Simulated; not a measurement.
# Geometry relaxation of WH₇F

The run: geometry relaxation of WH₇F. Method and program: RKS r2SCAN-D4/def2-SVP.

The input holds or restrains some coordinates. It belongs to a series of runs on one base structure; here: pulled along the bonds that form and break, towards end A. Figures and captions count atoms from 1; the log counts them from 0 in places.

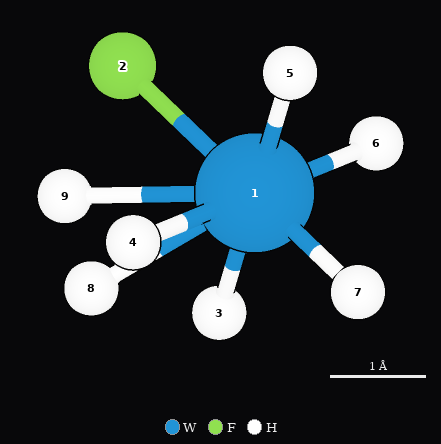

The input geometry (ball-and-stick view, seen at a tilt; atoms are numbered from 1 in the order of the input). Sticks mark near contacts.

## Input
```yaml
crystal:
  periodic: [false, false, false]
  atoms:
    - { symbol: W, position_ang: [0.0, 0.0, 0.0] }
    - { symbol: F, position_ang: [0.0, 0.0, 2.2] }
    - { symbol: H, position_ang: [1.72, 0.0, 0.0] }
    - { symbol: H, position_ang: [0.0, 1.72, 0.0] }
    - { symbol: H, position_ang: [-1.72, 0.0, 0.0] }
    - { symbol: H, position_ang: [0.0, -1.72, 0.0] }
    - { symbol: H, position_ang: [0.0, 0.0, -1.72] }
    - { symbol: H, position_ang: [1.3275, 1.3829, 0.637] }
    - { symbol: H, position_ang: [0.9769, 1.0177, 1.6302] }
basis:
  gaussian: { orbitals: def2-SVP }
hamiltonian:
  xc: r2scan
  dispersion: d4
relax:
  f_tol: 0.15
  max_steps: 25
  restrain:
    - { distance: [0, 7], at: 2.92, k: 30.0 }
    - { distance: [8, 1], at: 2.12, k: 30.0 }
    - { distance: [0, 1], at: 1.85, k: 30.0 }
    - { distance: [8, 7], at: 0.66, k: 30.0 }
output:
  orbitals: {}
```

Hardware: 2 threads of Arm Neoverse V1, 24 GiB of memory available, shared host.

Command:
```bash
dft run input.yaml --threads 2 --pin off --max-ram 3072MiB --backend cpu --events-out ev --progress --plain --runs-dir out
```

## Output
```
The last accepted step is kept in [file] (removed where the run ends without a failure and the disk answers)
Engine: dft, aarch64-unknown-linux-gnu
Functional definition: r2SCAN
  parameter k0 = 0.174
  parameter k1 = 0.065
  parameter a1 = 4.9479
  exchange = r2scan_x(k0 = k0, k1 = k1, a1 = a1)
  correlation = r2scan_c
861 factors; their error is unknown
mean field evaluation 1: about -4642.8318 eV, gradient 3.5e1 eV
mean field evaluation 2: about -4529.6413 eV, gradient 2.3e2 eV
mean field evaluation 4: about -4643.5106 eV, gradient 3.0e1 eV
mean field evaluation 8: about -4645.4906 eV, gradient 2.8e-1 eV
mean field evaluation 16: about -4645.4357 eV, gradient 2.7e-3 eV
mean field evaluation 32: about -4645.0030 eV, gradient 3.1e0 eV
mean field -4645.43565262 eV, -170.7166114446 hartree, gradient 7.3e-5 eV, S^2 0.000000; 2 other end points of the search recorded, 0 dependent functions left out
the calculation of the forces begins
reference -4645.43567313 eV, -170.7166121982 hartree; 15, 15 occupied and 66, 66 virtual orbitals, 861 factors
relax step   1: F+E_penalty+E_count = -4645.47163219 eV  Δ(F+E_penalty+E_count) = +0.000e0 eV  max|allowed force component| = 7.154e0 eV/Å  E_restraint = 22.46411009 eV  max|allowed force component, restraints' pulls added| = 2.146e1 eV/Å  Δτ_max = 0.0000 Å  (79 SCF iters, accepted)
  distance W 0 - H 7 = 2.0200 Å
  distance H 8 - F 1 = 1.5214 Å
  distance W 0 - F 1 = 2.2000 Å
  distance H 8 - H 7 = 1.1148 Å
these checks for a lower state are left out or cut short: starts, cluster_reference, orbital_swaps, neighbouring_geometries, increment
861 factors; their error is unknown
mean field -4645.98049904 eV, -170.7366341812 hartree, gradient 2.3e-5 eV, S^2 0.000000; 0 other end points of the search recorded, 0 dependent functions left out
[... from here on the field's lines of each further geometry are left out, up to the last ...]
relax step   2: F+E_penalty+E_count = -4646.01946975 eV  Δ(F+E_penalty+E_count) = -5.478e-1 eV  max|allowed force component| = 9.226e0 eV/Å  E_restraint = 9.54394136 eV  max|allowed force component, restraints' pulls added| = 1.249e1 eV/Å  Δτ_max = 0.1948 Å  (51 SCF iters, accepted)
relax step   3: F+E_penalty+E_count = -4647.52833216 eV  Δ(F+E_penalty+E_count) = -1.509e0 eV  max|allowed force component| = 3.111e0 eV/Å  E_restraint = 2.37480455 eV  max|allowed force component, restraints' pulls added| = 6.813e0 eV/Å  Δτ_max = 0.1946 Å  (50 SCF iters, accepted)
relax step   4: F+E_penalty+E_count = -4648.66154238 eV  Δ(F+E_penalty+E_count) = -1.133e0 eV  max|allowed force component| = 2.195e0 eV/Å  E_restraint = 0.36358931 eV  max|allowed force component, restraints' pulls added| = 2.628e0 eV/Å  Δτ_max = 0.1946 Å  (47 SCF iters, accepted)
relax step   5: F+E_penalty+E_count = -4650.01679038 eV  Δ(F+E_penalty+E_count) = -1.355e0 eV  max|allowed force component| = 1.821e0 eV/Å  E_restraint = 0.06780900 eV  max|allowed force component, restraints' pulls added| = 1.821e0 eV/Å  Δτ_max = 0.1948 Å  (36 SCF iters, accepted)
relax step   6: F+E_penalty+E_count = -4650.89996935 eV  Δ(F+E_penalty+E_count) = -8.832e-1 eV  max|allowed force component| = 1.519e0 eV/Å  E_restraint = 0.09437402 eV  max|allowed force component, restraints' pulls added| = 9.147e-1 eV/Å  Δτ_max = 0.1947 Å  (36 SCF iters, accepted)
relax step   7: F+E_penalty+E_count = -4651.20435849 eV  Δ(F+E_penalty+E_count) = -3.044e-1 eV  max|allowed force component| = 1.595e0 eV/Å  E_restraint = 0.18391089 eV  max|allowed force component, restraints' pulls added| = 2.432e0 eV/Å  Δτ_max = 0.1966 Å  (38 SCF iters, accepted)
relax step   8: F+E_penalty+E_count = -4651.27120788 eV  Δ(F+E_penalty+E_count) = -6.685e-2 eV  max|allowed force component| = 1.290e0 eV/Å  E_restraint = 0.10988877 eV  max|allowed force component, restraints' pulls added| = 8.475e-1 eV/Å  Δτ_max = 0.1064 Å  (38 SCF iters, accepted)
relax step   9: F+E_penalty+E_count = -4651.28986951 eV  Δ(F+E_penalty+E_count) = -1.866e-2 eV  max|allowed force component| = 1.626e0 eV/Å  E_restraint = 0.06243016 eV  max|allowed force component, restraints' pulls added| = 5.594e-1 eV/Å  Δτ_max = 0.1042 Å  (38 SCF iters, accepted)
relax step  10: F+E_penalty+E_count = -4651.29493981 eV  Δ(F+E_penalty+E_count) = -5.070e-3 eV  max|allowed force component| = 1.623e0 eV/Å  E_restraint = 0.06011396 eV  max|allowed force component, restraints' pulls added| = 3.141e-1 eV/Å  Δτ_max = 0.0690 Å  (31 SCF iters, accepted)
the calculation of the forces begins
reference -4651.26388317 eV, -170.9307949665 hartree; 15, 15 occupied and 66, 66 virtual orbitals, 861 factors
relax step  11: F+E_penalty+E_count = -4651.29857851 eV  Δ(F+E_penalty+E_count) = -3.639e-3 eV  max|allowed force component| = 1.652e0 eV/Å  E_restraint = 0.05814557 eV  max|allowed force component, restraints' pulls added| = 3.810e-2 eV/Å  Δτ_max = 0.0246 Å  (32 SCF iters, accepted)
  distance W 0 - H 7 = 2.9359 Å
  distance H 8 - F 1 = 2.1321 Å
  distance W 0 - F 1 = 1.8689 Å
  distance H 8 - H 7 = 0.7159 Å
861 factors; their error is unknown
mean field evaluation 128: about -4651.3027 eV, gradient 8.3e-1 eV
```

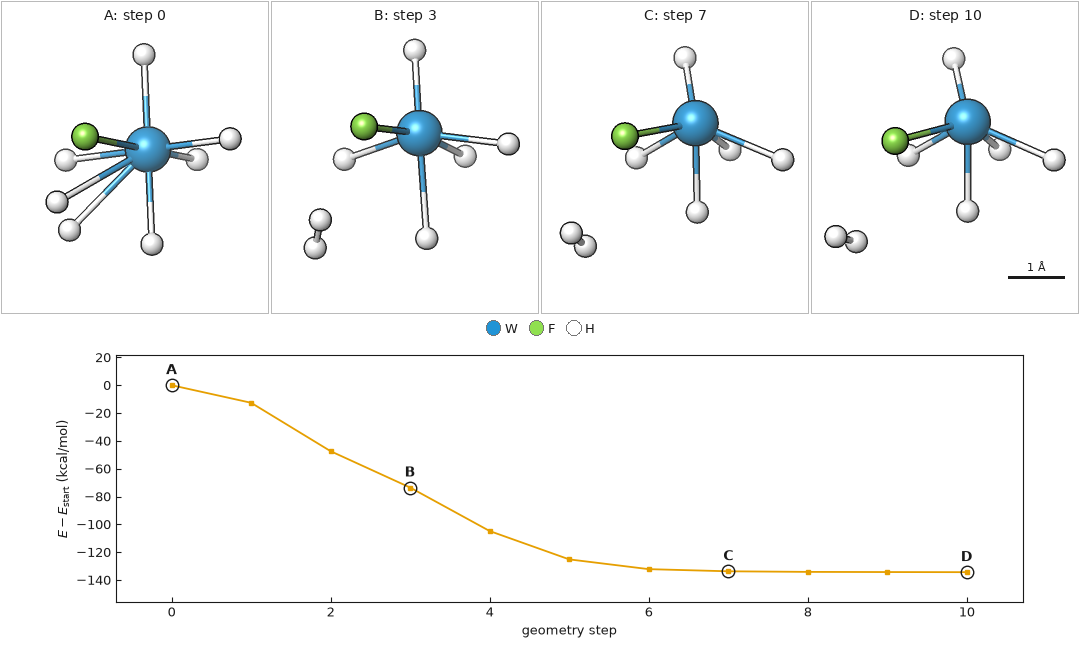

Frames of the restrained relaxation (ball-and-stick view, seen at a tilt) above the curves, on which the letters mark them (the first geometry is step 0 here and step 1 in the log).

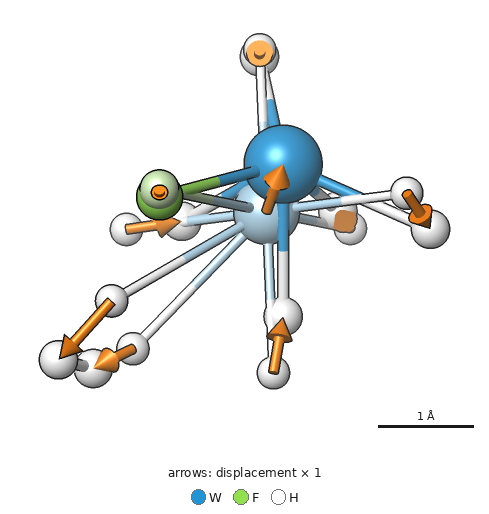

Start (faint) and end (solid) with the displacements as orange arrows, at true length (ball-and-stick view, seen at a tilt). The two geometries are laid on each other by the best rigid fit. The atom that moves furthest after the best rigid fit is H9 (0.84 Å). By element the largest moves are H 0.84 Å, W 0.67 Å, F 0.18 Å. Distances before and after: W1–H9 2.156 → 3.195 Å, W1–H8 2.020 → 2.936 Å, H8–H9 1.115 → 0.716 Å, W1–F2 2.200 → 1.869 Å. New bonds form: H8–H9 (1.11 → 0.72 Å). Bonds break: W1–H8 (2.02 → 2.94 Å), W1–H9 (2.16 → 3.19 Å). Among the angles that change: H3–W1–H5 180.0° → 119.0°, F2–W1–H7 180.0° → 143.5°, F2–W1–H6 90.0° → 121.9°. The energy falls by 134.4 kcal/mol in 10 geometry steps. Largest force component: 7.2 eV/Å at the start, 1.7 eV/Å at the end. (Atoms are counted from 1 in the order of the input.)

```
mean field -4651.26386637 eV, -170.9307943491 hartree, gradient 1.9e-5 eV, S^2 0.000000; 1 other end points of the search recorded, 0 dependent functions left out
the calculation of the forces begins
reference -4651.26388317 eV, -170.9307949665 hartree; 15, 15 occupied and 66, 66 virtual orbitals, 861 factors
Total energy: -4651.29859531 eV, -170.9320706142 hartree
Atom 0 at    -0.413758    -0.420548     0.330809 Å, force    -0.457841    -0.507623    -0.684742 eV/Å
Atom 1 at     0.103648     0.074613     2.057001 Å, force    -0.079382    -0.095897     0.588342 eV/Å
Atom 2 at     1.116264    -0.041360    -0.143674 Å, force    -0.015985     0.005757     0.018135 eV/Å
Atom 3 at    -0.054027     1.103813    -0.169971 Å, force     0.017256    -0.011477     0.004147 eV/Å
Atom 4 at    -1.725951     0.329957    -0.445225 Å, force    -0.003030     0.004661    -0.007627 eV/Å
Atom 5 at     0.289153    -1.743237    -0.474696 Å, force     0.002020     0.000731     0.007970 eV/Å
Atom 6 at    -0.111023    -0.148665    -1.307473 Å, force    -0.021862     0.013757    -0.004521 eV/Å
Atom 7 at     1.547695     1.627033     1.092319 Å, force     0.300034     0.347043    -1.573948 eV/Å
Atom 8 at     1.552400     1.618994     1.808111 Å, force     0.258789     0.243047     1.652246 eV/Å
Dipole moment:    -0.385136    -0.377425     0.182231 e Å
```

## Trajectory as extended XYZ (Å, eV, eV/Å), 11 frames, from step=1 to step=11
```
9
Properties=species:S:1:pos:R:3:forces:R:3 step=1 energy=-4645.47163
W     0.0000    0.0000    0.0000    1.5519   1.3207   7.1542
F     0.0000    0.0000    2.2000    0.3542   0.3993  -1.7195
H     1.7200    0.0000    0.0000    1.9854  -0.9021  -1.2433
H     0.0000    1.7200    0.0000   -1.0016   2.0385  -1.2812
H    -1.7200    0.0000    0.0000   -1.1570  -0.1163  -0.9907
H     0.0000   -1.7200    0.0000   -0.2092  -1.1099  -1.0066
H     0.0000    0.0000   -1.7200    0.1824   0.1786   0.1773
H     1.3275    1.3829    0.6370   -1.0998  -1.0901   0.7862
H     0.9769    1.0177    1.6302   -0.6064  -0.7187  -1.8764
9
Properties=species:S:1:pos:R:3:forces:R:3 step=2 energy=-4646.01947
W    -0.0943   -0.1009    0.0726    3.9260   3.6420   9.2256
F    -0.0625   -0.0648    2.1537   -0.8863  -0.8974  -1.6789
H     1.7321   -0.0109   -0.0130    0.2115  -0.4534  -1.9078
H    -0.0119    1.7321   -0.0133   -0.6463   0.2402  -1.9352
H    -1.7399   -0.0023   -0.0103   -2.1149   0.6731  -1.8733
H    -0.0032   -1.7400   -0.0105    0.4354  -2.2489  -1.9027
H     0.0011    0.0010   -1.7120   -0.1950  -0.1993   1.0411
H     1.4243    1.4844    0.7722   -1.2049  -1.2000   0.8870
H     1.0586    1.1019    1.5077    0.4746   0.4437  -1.8558
9
Properties=species:S:1:pos:R:3:forces:R:3 step=3 energy=-4647.52833
W    -0.1668   -0.1865    0.2316    3.0530   3.1108   2.9816
F    -0.1522   -0.1580    2.1287   -0.6211  -0.5932   0.6460
H     1.7162   -0.0122   -0.0630   -1.7044  -0.2096  -1.3213
H    -0.0188    1.7159   -0.0637   -0.3924  -1.7443  -1.3991
H    -1.7833    0.0249   -0.0639   -1.0790   1.0865  -1.6222
H     0.0167   -1.7898   -0.0649    0.8915  -1.4494  -1.7853
H    -0.0093   -0.0096   -1.6683   -0.5149  -0.5553   1.7864
H     1.5286    1.5946    0.8836    0.2253   0.2453  -0.1637
H     1.1733    1.2212    1.4269    0.1420   0.1092   0.8775
9
Properties=species:S:1:pos:R:3:forces:R:3 step=4 energy=-4648.66154
W    -0.2143   -0.2423    0.2882    1.1742   1.4351  -0.1420
F    -0.1654   -0.1697    2.1463   -0.0624  -0.0373   1.4512
H     1.6103   -0.0153   -0.1203   -2.0911   0.0146  -0.6720
H    -0.0312    1.6058   -0.1261   -0.0926  -2.1954  -0.7219
H    -1.8050    0.0882   -0.1389   -0.2740   1.0279  -1.0933
H     0.0698   -1.8257   -0.1492    0.9410  -0.5714  -1.2912
H    -0.0407   -0.0437   -1.5905   -0.2973  -0.3828   1.6053
H     1.6376    1.7097    0.9965    0.8225   0.8570  -0.3517
H     1.2435    1.2936    1.4412   -0.1204  -0.1478   1.2155
9
Properties=species:S:1:pos:R:3:forces:R:3 step=5 energy=-4650.01679
W    -0.2662   -0.2886    0.3240    0.1158   0.2297  -1.0498
F    -0.1238   -0.1262    2.1816    0.2372   0.2158   1.0504
H     1.4349    0.0029   -0.1767   -1.7656  -0.0047  -0.1813
H    -0.0215    1.4209   -0.1864   -0.0360  -1.8213  -0.2281
H    -1.8065    0.1896   -0.2262    0.2817   0.6381  -0.6082
H     0.1635   -1.8333   -0.2524    0.6039   0.2130  -0.6987
H    -0.0527   -0.0667   -1.4695   -0.1286  -0.1902   1.0630
H     1.6894    1.7627    1.0700    1.1113   1.1671  -0.6208
H     1.2874    1.3392    1.4829   -0.4196  -0.4476   1.2736
9
Properties=species:S:1:pos:R:3:forces:R:3 step=6 energy=-4650.89997
W    -0.3117   -0.3262    0.3666   -0.5808  -0.6094  -1.5188
F    -0.0653   -0.0763    2.2111    0.3175   0.2780   0.8560
H     1.2496    0.0061   -0.2130   -0.7727  -0.0072   0.0856
H    -0.0216    1.2319   -0.2334   -0.0117  -0.7606   0.0429
H    -1.7589    0.2813   -0.3191    0.3773   0.1996  -0.1826
H     0.2507   -1.7816   -0.3525    0.1739   0.4071  -0.1858
H    -0.0561   -0.0787   -1.3488   -0.1027  -0.1397   0.4503
H     1.6815    1.7533    1.0589    0.8518   0.8976  -0.7548
H     1.3363    1.3908    1.5774   -0.2526  -0.2653   1.2073
9
Properties=species:S:1:pos:R:3:forces:R:3 step=7 energy=-4651.20436
W    -0.3577   -0.3687    0.3784   -0.6634  -0.6897  -1.5949
F    -0.0078   -0.0315    2.1949    0.2686   0.2353   0.5918
H     1.1437    0.0027   -0.2202   -0.1236  -0.0516   0.2224
H    -0.0278    1.1260   -0.2512   -0.0463  -0.1025   0.1834
H    -1.7184    0.3321   -0.3889    0.2184  -0.0667   0.0646
H     0.2945   -1.7376   -0.4237   -0.0751   0.2371   0.0744
H    -0.0916   -0.1243   -1.3044   -0.0772  -0.0914   0.1809
H     1.6430    1.7161    1.0385    0.2156   0.2306   0.1451
H     1.4267    1.4858    1.7239    0.2829   0.2988   0.1323
9
Properties=species:S:1:pos:R:3:forces:R:3 step=8 energy=-4651.27121
W    -0.3827   -0.3970    0.3531   -0.9328  -0.8671  -1.2900
F     0.0561   -0.0066    2.1252    0.2176   0.1984   0.7269
H     1.1434    0.0067   -0.1138   -0.0018  -0.0385  -0.0438
H    -0.0371    1.1194   -0.1805   -0.0074  -0.0062  -0.0308
H    -1.7111    0.3287   -0.4260    0.0828   0.0765   0.0473
H     0.2563   -1.7514   -0.4601    0.0899   0.1033  -0.0198
H    -0.0989   -0.1414   -1.3270    0.0399  -0.0231   0.3778
H     1.6035    1.6930    1.0367    0.4275   0.4745  -0.8558
H     1.4748    1.5491    1.7397    0.0843   0.0821   1.0882
9
Properties=species:S:1:pos:R:3:forces:R:3 step=9 energy=-4651.28987
W    -0.4297   -0.4392    0.3391    0.0178  -0.0919  -0.9196
F     0.1065    0.0559    2.0588   -0.1193  -0.1288   0.6562
H     1.1208   -0.0443   -0.0954   -0.2299  -0.0742   0.0843
H    -0.0662    1.0947   -0.1535   -0.0289  -0.1569   0.1076
H    -1.7101    0.3623   -0.4444   -0.0298  -0.0831   0.0359
H     0.2900   -1.7352   -0.5004   -0.0834  -0.0251   0.0737
H    -0.0774   -0.1371   -1.2722   -0.0749  -0.0315  -0.1458
H     1.5335    1.6298    1.0493    0.2943   0.3626  -1.5187
H     1.5370    1.6137    1.7659    0.2541   0.2288   1.6264
9
Properties=species:S:1:pos:R:3:forces:R:3 step=10 energy=-4651.29494
W    -0.3979   -0.4193    0.3243   -0.7617  -0.6177  -0.3740
F     0.0825    0.0792    2.0620   -0.0022  -0.0768   0.5265
H     1.1264   -0.0248   -0.1507    0.0323  -0.0257  -0.0472
H    -0.0310    1.0994   -0.1773   -0.0137   0.0598  -0.0293
H    -1.7269    0.3231   -0.4281    0.0264   0.0261  -0.0442
H     0.2839   -1.7581   -0.4723    0.0718   0.0207  -0.0478
H    -0.1302   -0.1441   -1.3161    0.0935   0.0290  -0.0788
H     1.5527    1.6336    1.0946    0.3253   0.3715  -1.5285
H     1.5448    1.6117    1.8108    0.2284   0.2131   1.6233
9
Properties=species:S:1:pos:R:3:forces:R:3 step=11 energy=-4651.29858
W    -0.4138   -0.4205    0.3308   -0.4578  -0.5076  -0.6847
F     0.1036    0.0746    2.0570   -0.0794  -0.0959   0.5883
H     1.1163   -0.0414   -0.1437   -0.0160   0.0058   0.0181
H    -0.0540    1.1038   -0.1700    0.0173  -0.0115   0.0041
H    -1.7260    0.3300   -0.4452   -0.0030   0.0047  -0.0076
H     0.2892   -1.7432   -0.4747    0.0020   0.0007   0.0080
H    -0.1110   -0.1487   -1.3075   -0.0219   0.0138  -0.0045
H     1.5477    1.6270    1.0923    0.3000   0.3470  -1.5739
H     1.5524    1.6190    1.8081    0.2588   0.2430   1.6522
```

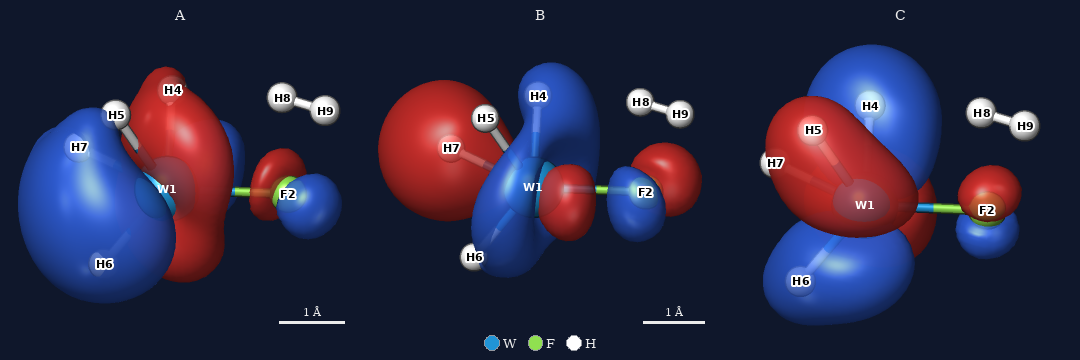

Three frontier orbitals at ±0.1 Å⁻³ᐟ² (red and blue are the two phases). C is the HOMO−1 (−7.84 eV). It lies mainly on W1 (55 %), H4 (15 %) and H3 (15 %). B is the HOMO (−7.15 eV). Its weight (Hirshfeld) is mainly on W1 (45 %), H7 (30 %) and F2 (10 %). A is the LUMO (−3.79 eV). By Hirshfeld shares it lies mainly on W1 (75 %). The HOMO–LUMO gap is 3.36 eV between the orbital energies.

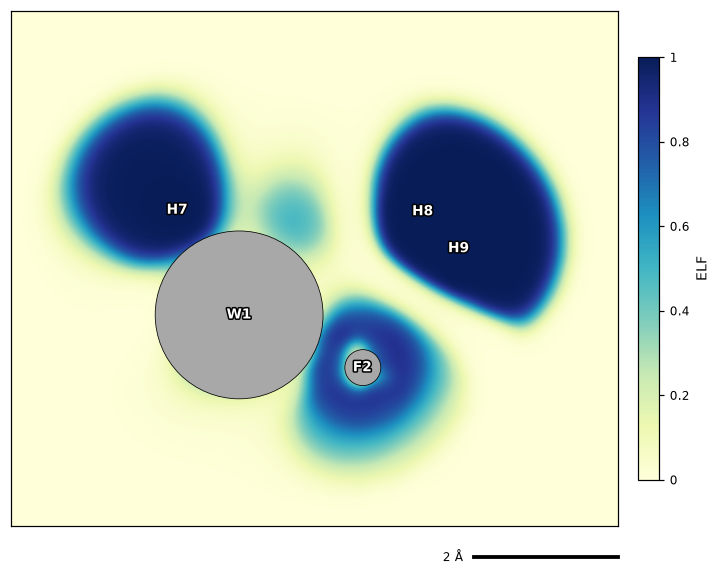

ELF on the plane of atoms F2, W1 and H7. Grey discs, where drawn, cover atomic cores. W–F (1.87 Å): the ELF peaks at about 0.85 in the valence shell of F, 0.5 Å from its nucleus, and drops to about 0.25 between the two atoms. H–H (0.72 Å): the ELF peaks at about 1 between the atoms; a covalent bond by its length.

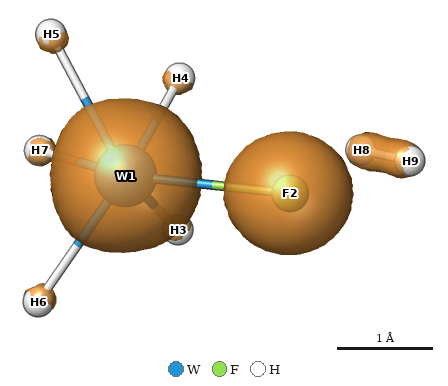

Isosurface of the total electron density at 1.5 e/Å³ (orange), seen face on. At this value the surface falls into eight separate pieces. It is pinched off along the W···H (2.94 Å), W–F (1.87 Å) and W–H (1.64 Å) contacts. On the grid the lowest density along these lines, outside the cores, is 0.08 e/Å³ (W···H, 2.94 Å), 1 e/Å³ (W–F, 1.87 Å), 1.8 e/Å³ (H–H, 0.72 Å) and 1 e/Å³ (W–H, 1.64 Å).

## Summary

- outcome: converged under the restraints of the input
- total energy: −4651.2986 eV
- mean-field energy: −4651.2639 eV
- largest force (length of the vector) at the end, held atoms and coordinates included: 1.690 eV/Å
- wall time: 33 s (CPU time 65 s)
- peak memory: 0.17 GiB
